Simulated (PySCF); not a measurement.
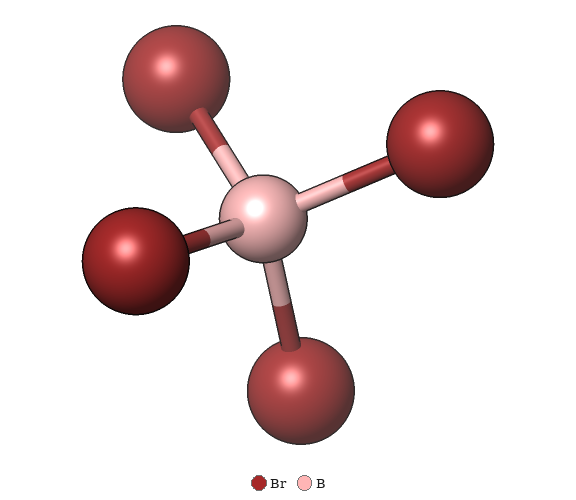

Charge −1, singlet. The computed structure is the end point of a GFN2-xTB optimisation. No frequency run is at hand to confirm it as a minimum. Level of theory: PBE0/def2-SVPD, gas phase (PySCF 2.14.0).

What does the calculation give?

The species is BBr₄⁻ (`Br[B-](Br)(Br)Br`).
- HOMO energy (Kohn–Sham orbital): −3.45 eV
- mean static polarisability: 115.2 bohr³

The geometry is semi-empirical. Around B, Br such bond lengths and angles can be off by a tenth of an ångström or more and by several degrees, and values that hang on the shape move with them.

Timing: the TDDFT PBE0/def2-SVPD run behind this (5 atoms in its input) took 28 s of wall time on one thread (processor not recorded).
